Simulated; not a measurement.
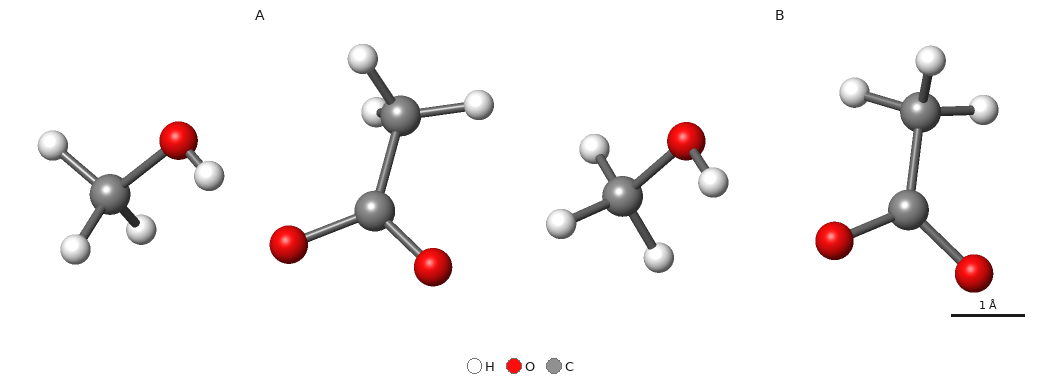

Two geometries of C₃H₇O₃ (multiplicity 2) (started from a transition state, displaced along its imaginary mode), drawn at one scale. One is the start of a relaxation, the other its converged end. A ball-and-stick model, seen at a tilt.

Computed with UKS PBE0-D4/def2-TZVP. Settings: force threshold 0.005 eV/Å; at most 200 steps.

### Which geometry has the lower energy?

Structure B is the relaxed one. The largest move after the best rigid fit is that of an H atom, 0.88 Å. By element the largest moves are H 0.88 Å, O 0.74 Å, C 0.21 Å. Some distances before and after: H–O 0.739 → 0.964 Å, C–O 1.277 → 1.243 Å, C–O 1.240 → 1.263 Å, C–O 1.420 → 1.409 Å. Among the angles between lasting bonds that change: O–C–C 123.7° → 125.7°. Over 37 accepted moves (39 points after the start) the energy falls by 266.8 kJ/mol. The largest force component goes from 24 to 0.0024 eV/Å. The line search rejected the trial steps at points 5, 26 of the run, counted from 0. The run took about 60 s of wall time on a shared GPU.

Hardware: one NVIDIA H100 GPU, with 2 threads of AMD EPYC 7R13. The host and GPU were shared, and the program was a development build.
